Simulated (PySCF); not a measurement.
# Si₃H₇F: core binding energies at several levels of theory, part 3 of 4

PySCF 2.14.0. Atoms count from 0.

## Step 7: X-ray photoelectron lines: HF, X2C

Job settings and geometry (Å):

```
{"job": {"kind": "xps", "xc": "HF"}, "charge": 0, "multiplicity": 1}
F      1.569622    -1.598063    -0.870062
Si     1.842723    -0.465726     0.276744
Si     0.039114     1.029462     0.192454
Si    -1.852246    -0.230247    -0.389900
H      3.166920     0.160977    -0.005852
H      1.892830    -1.159240     1.597875
H      0.284699     2.110168    -0.813470
H     -0.138400     1.661318     1.538780
H     -1.951796    -1.410501     0.521873
H     -1.714800    -0.709323    -1.797711
H     -3.098983     0.585468    -0.266357
```

Method: delta-SCF UKS HF, pcX-2 on the ionised atom, pcseg-1 elsewhere, spin-free X2C.

Standard output:

```text
ground state, core basis on atom 0 (F), 134 functions
  cycle   1  E = -971.99200988  |g| = 5.36e-01
  cycle   2  E = -972.05754037  |g| = 3.35e-01
  cycle   3  E = -972.07419627  |g| = 5.34e-02
  cycle   4  E = -972.07558877  |g| = 1.09e-02
  cycle   5  E = -972.07566646  |g| = 2.20e-03
  cycle   6  E = -972.07567070  |g| = 5.23e-04
  cycle   7  E = -972.07567096  |g| = 9.01e-05
  E(ground) = -972.07567096 Eh
hole in F 1s of atom 0
  cycle   1  E = -945.77479294  |g| = 2.56e+00
  cycle   2  E = -946.45406400  |g| = 1.16e+00
  cycle   3  E = -946.66962559  |g| = 7.61e-02
  cycle   4  E = -946.67108188  |g| = 1.63e-02
  cycle   5  E = -946.67126927  |g| = 5.94e-03
  cycle   6  E = -946.67129740  |g| = 1.02e-03
  cycle   7  E = -946.67129854  |g| = 3.70e-04
  E(ion) = -946.67129854 Eh   <S^2> = 0.7607   hole on atom = 1.000   binding energy = 691.288 eV
ground state, core basis on atom 1 (Si), 145 functions
  cycle   1  E = -972.09386453  |g| = 9.31e-02
  cycle   2  E = -972.09438880  |g| = 3.95e-02
  cycle   3  E = -972.09460643  |g| = 1.01e-02
  cycle   4  E = -972.09462377  |g| = 7.88e-04
  cycle   5  E = -972.09462413  |g| = 2.43e-04
  E(ground) = -972.09462413 Eh
hole in Si 1s of atom 1
  cycle   1  E = -903.10877120  |g| = 4.31e+00
  cycle   2  E = -904.05623466  |g| = 1.01e+00
  cycle   3  E = -904.15476270  |g| = 1.15e-01
  cycle   4  E = -904.15809136  |g| = 5.10e-02
  cycle   5  E = -904.15896953  |g| = 7.57e-03
  cycle   6  E = -904.15902784  |g| = 2.78e-03
  cycle   7  E = -904.15904276  |g| = 1.39e-03
  cycle   8  E = -904.15904801  |g| = 5.94e-04
  cycle   9  E = -904.15904910  |g| = 1.61e-04
  E(ion) = -904.15904910 Eh   <S^2> = 0.7545   hole on atom = 1.000   binding energy = 1848.621 eV
hole in Si 2p of atom 1
  cycle   1  E = -967.82410888  |g| = 1.20e+00
  cycle   2  E = -968.11199666  |g| = 3.99e-01
  cycle   3  E = -968.14194461  |g| = 5.46e-02
  cycle   4  E = -968.14300009  |g| = 2.64e-02
  cycle   5  E = -968.14332899  |g| = 6.74e-03
  cycle   6  E = -968.14339824  |g| = 3.18e-03
  cycle   7  E = -968.14341805  |g| = 1.47e-03
  cycle   8  E = -968.14342324  |g| = 4.38e-04
  E(ion) = -968.14342324 Eh   <S^2> = 0.7569   hole on atom = 1.002   binding energy = 107.518 eV
  2p3/2 = 107.301 eV   2p1/2 = 107.896 eV
ground state, core basis on atom 2 (Si), 145 functions
  cycle   1  E = -972.08452262  |g| = 7.22e-02
  cycle   2  E = -972.08469136  |g| = 6.19e-03
  cycle   3  E = -972.08470025  |g| = 2.30e-03
  cycle   4  E = -972.08470155  |g| = 9.36e-04
  cycle   5  E = -972.08470188  |g| = 2.00e-04
  E(ground) = -972.08470188 Eh
hole in Si 1s of atom 2
  cycle   1  E = -903.14144506  |g| = 4.32e+00
  cycle   2  E = -904.10016499  |g| = 1.03e+00
  cycle   3  E = -904.21056658  |g| = 8.58e-02
  cycle   4  E = -904.21263225  |g| = 1.71e-02
  cycle   5  E = -904.21277421  |g| = 6.71e-03
  cycle   6  E = -904.21280980  |g| = 2.93e-03
  cycle   7  E = -904.21282606  |g| = 1.62e-03
  cycle   8  E = -904.21283557  |g| = 6.43e-04
  cycle   9  E = -904.21283716  |g| = 1.81e-04
  E(ion) = -904.21283716 Eh   <S^2> = 0.7554   hole on atom = 1.000   binding energy = 1846.888 eV
hole in Si 2p of atom 2
  cycle   1  E = -967.85104028  |g| = 1.21e+00
  cycle   2  E = -968.15315136  |g| = 4.13e-01
  cycle   3  E = -968.18703154  |g| = 2.82e-02
  cycle   4  E = -968.18760404  |g| = 1.28e-02
  cycle   5  E = -968.18774449  |g| = 6.60e-03
  cycle   6  E = -968.18781823  |g| = 3.33e-03
  cycle   7  E = -968.18785082  |g| = 1.45e-03
  cycle   8  E = -968.18785873  |g| = 4.59e-04
  E(ion) = -968.18785873 Eh   <S^2> = 0.7640   hole on atom = 1.002   binding energy = 106.039 eV
  2p3/2 = 105.837 eV   2p1/2 = 106.431 eV
ground state, core basis on atom 3 (Si), 145 functions
  cycle   1  E = -972.08436461  |g| = 7.16e-02
  cycle   2  E = -972.08451222  |g| = 5.71e-03
  cycle   3  E = -972.08451960  |g| = 1.25e-03
  cycle   4  E = -972.08452039  |g| = 4.81e-04
  E(ground) = -972.08452039 Eh
hole in Si 1s of atom 3
  cycle   1  E = -903.14105699  |g| = 4.32e+00
  cycle   2  E = -904.10099500  |g| = 1.01e+00
  cycle   3  E = -904.20134247  |g| = 7.70e-02
  cycle   4  E = -904.20289624  |g| = 1.21e-02
  cycle   5  E = -904.20300481  |g| = 4.41e-03
  cycle   6  E = -904.20303580  |g| = 2.58e-03
  cycle   7  E = -904.20304734  |g| = 1.58e-03
  cycle   8  E = -904.20305521  |g| = 6.40e-04
  cycle   9  E = -904.20305665  |g| = 1.67e-04
  E(ion) = -904.20305665 Eh   <S^2> = 0.7553   hole on atom = 1.000   binding energy = 1847.149 eV
hole in Si 2p of atom 3
  cycle   1  E = -967.85191692  |g| = 1.20e+00
  cycle   2  E = -968.15150723  |g| = 3.98e-01
  cycle   3  E = -968.18001762  |g| = 2.62e-02
  cycle   4  E = -968.18058804  |g| = 9.62e-03
  cycle   5  E = -968.18072983  |g| = 5.14e-03
  cycle   6  E = -968.18078945  |g| = 2.84e-03
  cycle   7  E = -968.18080733  |g| = 1.44e-03
  cycle   8  E = -968.18081366  |g| = 5.04e-04
  cycle   9  E = -968.18081437  |g| = 1.71e-04
  E(ion) = -968.18081437 Eh   <S^2> = 0.7634   hole on atom = 1.002   binding energy = 106.225 eV
  2p3/2 = 106.023 eV   2p1/2 = 106.617 eV
```

Wall time 24 s (1 thread of Arm Neoverse V1, shared host); peak memory 0.58 GiB.

Binding energies by hole, beside the orbital energy of the ground state; the difference holds orbital relaxation and, for a density functional, its self-interaction error:

```csv
hole,stands for,environment,ΔSCF (eV; 2p as the shell's mean),−ε (eV),⟨S²⟩
F1s on F0,F0,fluorine bonded to Si,691.29,715.7,0.761
Si1s on Si1,Si1,"silicon bonded to F, Si, 2 H",1848.62,1877.2,0.755
Si2p on Si1,Si1,"silicon bonded to F, Si, 2 H",107.50,116.2,0.757
Si1s on Si2,Si2,"silicon bonded to 2 Si, 2 H",1846.89,1876.0,0.755
Si2p on Si2,Si2,"silicon bonded to 2 Si, 2 H",106.03,115.2,0.764
Si1s on Si3,Si3,"silicon bonded to Si, 3 H",1847.15,1876.0,0.755
Si2p on Si3,Si3,"silicon bonded to Si, 3 H",106.22,115.2,0.763
```

With the spin-orbit splitting: Si1 2p3/2 107.30, 2p1/2 107.90 eV; Si2 2p3/2 105.84, 2p1/2 106.43 eV; Si3 2p3/2 106.02, 2p1/2 106.62 eV. The table gives each 2p level as the mean over the whole 2p shell (two parts 2p3/2, one part 2p1/2), which differs a little from the single hole in the log.

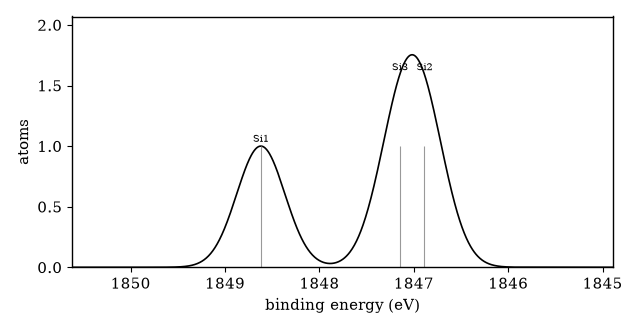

The Si1s photoelectron lines, weighted by the number of atoms. Lines are broadened to a width of 0.60 eV (Gaussian).

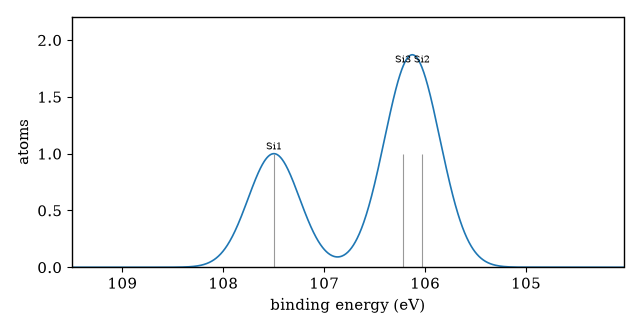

The Si2p photoelectron lines, weighted by the number of atoms. Lines are broadened to a width of 0.60 eV (Gaussian).

## Step 8: X-ray photoelectron lines: SCAN, X2C

Same as in step 7 but for these lines:

```diff
@@ -1,2 +1,2 @@
-{"job": {"kind": "xps", "xc": "HF"}, "charge": 0, "multiplicity": 1}
+{"job": {"kind": "xps", "basis": "pcX-1"}, "charge": 0, "multiplicity": 1}
 F      1.569622    -1.598063    -0.870062
```

Level: delta-SCF UKS SCAN, pcX-1 on the ionised atom, pcseg-1 elsewhere, spin-free X2C.

Standard output:

```text
ground state, core basis on atom 0 (F), 113 functions
  cycle   1  E = -974.16566502  |g| = 6.14e-01
  cycle   2  E = -973.99137744  |g| = 1.24e+00
  cycle   3  E = -974.22006543  |g| = 5.11e-02
  cycle   4  E = -974.22064803  |g| = 2.28e-02
  cycle   5  E = -974.22077122  |g| = 7.71e-03
  cycle   6  E = -974.22078559  |g| = 1.14e-03
  cycle   7  E = -974.22078815  |g| = 2.43e-04
  E(ground) = -974.31291063 Eh
hole in F 1s of atom 0
  cycle   1  E = -947.89025263  |g| = 2.57e+00
  cycle   2  E = -947.83708357  |g| = 2.07e+00
  cycle   3  E = -948.73897511  |g| = 2.85e-01
  cycle   4  E = -948.76201179  |g| = 1.04e-01
  cycle   5  E = -948.77136433  |g| = 2.31e-02
  cycle   6  E = -948.77181115  |g| = 3.56e-03
  cycle   7  E = -948.77181939  |g| = 1.44e-03
  cycle   8  E = -948.77181963  |g| = 3.45e-04
  E(ion) = -948.87060550 Eh   <S^2> = 0.7561   hole on atom = 1.000   binding energy = 692.320 eV
ground state, core basis on atom 1 (Si), 125 functions
  cycle   1  E = -974.32144839  |g| = 1.83e-01
  cycle   2  E = -974.32149834  |g| = 4.06e-02
  cycle   3  E = -974.32139213  |g| = 4.05e-02
  cycle   4  E = -974.32160779  |g| = 1.19e-02
  cycle   5  E = -974.32163107  |g| = 5.71e-04
  cycle   6  E = -974.32163023  |g| = 1.07e-04
  E(ground) = -974.36782395 Eh
hole in Si 1s of atom 1
  cycle   1  E = -905.35313117  |g| = 4.35e+00
  cycle   2  E = -904.21623635  |g| = 2.38e+00
  cycle   3  E = -902.35152379  |g| = 1.84e+00
  cycle   4  E = -906.24673131  |g| = 6.47e-01
  cycle   5  E = -906.32855458  |g| = 4.80e-01
  cycle   6  E = -906.40590029  |g| = 8.98e-02
  cycle   7  E = -906.41109389  |g| = 1.83e-02
  cycle   8  E = -906.41131061  |g| = 5.62e-03
  cycle   9  E = -906.41132655  |g| = 1.76e-03
  cycle  10  E = -906.41132861  |g| = 3.84e-04
  E(ion) = -906.46684670 Eh   <S^2> = 0.7523   hole on atom = 1.000   binding energy = 1847.680 eV
hole in Si 2p of atom 1
  cycle   1  E = -970.01073580  |g| = 1.22e+00
  cycle   2  E = -969.41734501  |g| = 1.31e+00
  cycle   3  E = -970.22098529  |g| = 3.51e-01
  cycle   4  E = -970.32817688  |g| = 8.20e-02
  cycle   5  E = -970.33103354  |g| = 6.05e-02
  cycle   6  E = -970.33238563  |g| = 1.75e-02
  cycle   7  E = -970.33250634  |g| = 4.65e-03
  cycle   8  E = -970.33252061  |g| = 1.01e-03
  cycle   9  E = -970.33252024  |g| = 2.37e-04
  E(ion) = -970.39122358 Eh   <S^2> = 0.7514   hole on atom = 1.002   binding energy = 108.209 eV
  2p3/2 = 107.930 eV   2p1/2 = 108.556 eV
ground state, core basis on atom 2 (Si), 125 functions
  cycle   1  E = -974.31919592  |g| = 1.82e-01
  cycle   2  E = -974.31908035  |g| = 5.47e-02
  cycle   3  E = -974.31884014  |g| = 6.88e-02
  cycle   4  E = -974.31970782  |g| = 9.69e-03
  cycle   5  E = -974.31972920  |g| = 2.36e-03
  cycle   6  E = -974.31972974  |g| = 1.48e-04
  E(ground) = -974.36594518 Eh
hole in Si 1s of atom 2
  cycle   1  E = -905.39260028  |g| = 4.35e+00
  cycle   2  E = -905.54366829  |g| = 2.08e+00
  cycle   3  E = -906.11938461  |g| = 7.15e-01
  cycle   4  E = -906.41668336  |g| = 3.13e-01
  cycle   5  E = -906.45915982  |g| = 1.56e-01
  cycle   6  E = -906.46758186  |g| = 2.47e-02
  cycle   7  E = -906.46788328  |g| = 3.38e-03
  cycle   8  E = -906.46788993  |g| = 1.99e-03
  cycle   9  E = -906.46789306  |g| = 2.76e-04
  E(ion) = -906.52245384 Eh   <S^2> = 0.7525   hole on atom = 1.000   binding energy = 1846.115 eV
hole in Si 2p of atom 2
  cycle   1  E = -970.04714851  |g| = 1.23e+00
  cycle   2  E = -969.90453818  |g| = 1.09e+00
  cycle   3  E = -970.34773654  |g| = 2.36e-01
  cycle   4  E = -970.37905938  |g| = 1.27e-01
  cycle   5  E = -970.38353024  |g| = 5.50e-02
  cycle   6  E = -970.38496985  |g| = 2.61e-03
  cycle   7  E = -970.38497246  |g| = 1.52e-03
  cycle   8  E = -970.38497488  |g| = 2.51e-04
  E(ion) = -970.44241427 Eh   <S^2> = 0.7520   hole on atom = 1.002   binding energy = 106.765 eV
  2p3/2 = 106.564 eV   2p1/2 = 107.184 eV
ground state, core basis on atom 3 (Si), 125 functions
  cycle   1  E = -974.31960682  |g| = 1.81e-01
  cycle   2  E = -974.31966713  |g| = 3.50e-02
  cycle   3  E = -974.31972518  |g| = 2.69e-02
  cycle   4  E = -974.32000083  |g| = 8.42e-03
  cycle   5  E = -974.32000956  |g| = 2.78e-03
  cycle   6  E = -974.32001128  |g| = 7.69e-05
  E(ground) = -974.36656342 Eh
hole in Si 1s of atom 3
  cycle   1  E = -905.39115323  |g| = 4.35e+00
  cycle   2  E = -905.60961634  |g| = 2.04e+00
  cycle   3  E = -906.18387151  |g| = 6.25e-01
  cycle   4  E = -906.42279887  |g| = 2.16e-01
  cycle   5  E = -906.45735910  |g| = 6.84e-02
  cycle   6  E = -906.45850647  |g| = 4.29e-02
  cycle   7  E = -906.45909242  |g| = 5.27e-03
  cycle   8  E = -906.45910874  |g| = 1.78e-03
  cycle   9  E = -906.45911406  |g| = 3.81e-04
  E(ion) = -906.51406830 Eh   <S^2> = 0.7524   hole on atom = 1.000   binding energy = 1846.360 eV
hole in Si 2p of atom 3
  cycle   1  E = -970.04665247  |g| = 1.23e+00
  cycle   2  E = -969.95867892  |g| = 1.03e+00
  cycle   3  E = -970.34892670  |g| = 1.83e-01
  cycle   4  E = -970.37399438  |g| = 6.88e-02
  cycle   5  E = -970.37685562  |g| = 3.96e-02
  cycle   6  E = -970.37737075  |g| = 5.34e-03
  cycle   7  E = -970.37737962  |g| = 1.39e-03
  cycle   8  E = -970.37738343  |g| = 2.70e-04
  E(ion) = -970.43544265 Eh   <S^2> = 0.7521   hole on atom = 1.002   binding energy = 106.971 eV
  2p3/2 = 106.770 eV   2p1/2 = 107.390 eV
```

Wall time 22 s (1 thread of Arm Neoverse V1, shared host); peak memory 0.44 GiB.

The holes in one table. −ε is the ground-state orbital energy:

```
       hole  stands for                   environment  ΔSCF (eV; 2p as the shell's mean)  −ε (eV)   ⟨S²⟩
  F1s on F0          F0         fluorine bonded to Si                             692.32    665.9  0.756
Si1s on Si1         Si1  silicon bonded to F, Si, 2 H                            1847.68   1794.5  0.752
Si2p on Si1         Si1  silicon bonded to F, Si, 2 H                             108.14     97.3  0.751
Si1s on Si2         Si2   silicon bonded to 2 Si, 2 H                            1846.12   1793.4  0.753
Si2p on Si2         Si2   silicon bonded to 2 Si, 2 H                             106.77     96.3  0.752
Si1s on Si3         Si3     silicon bonded to Si, 3 H                            1846.36   1793.5  0.752
Si2p on Si3         Si3     silicon bonded to Si, 3 H                             106.98     96.4  0.752
```

With the spin-orbit splitting: Si1 2p3/2 107.93, 2p1/2 108.56 eV; Si2 2p3/2 106.56, 2p1/2 107.18 eV; Si3 2p3/2 106.77, 2p1/2 107.39 eV. The table gives each 2p level as the mean over the whole 2p shell (two parts 2p3/2, one part 2p1/2), which differs a little from the single hole in the log.

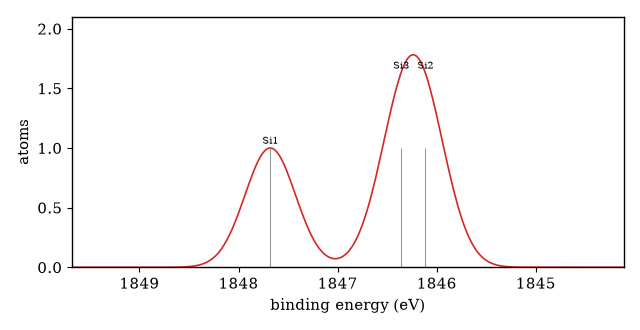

The Si1s photoelectron lines, weighted by the number of atoms. Lines are broadened to a width of 0.60 eV (Gaussian).

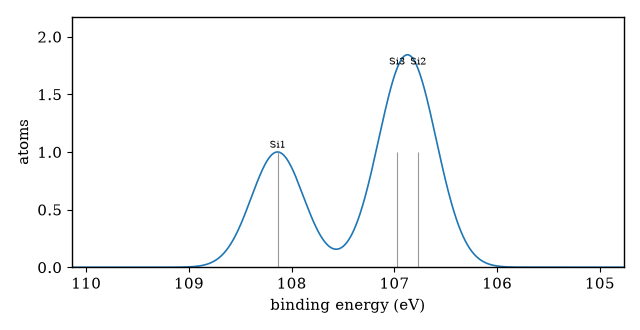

The Si2p photoelectron lines, weighted by the number of atoms. Lines are broadened to a width of 0.60 eV (Gaussian).

[end of part 3 of 4]
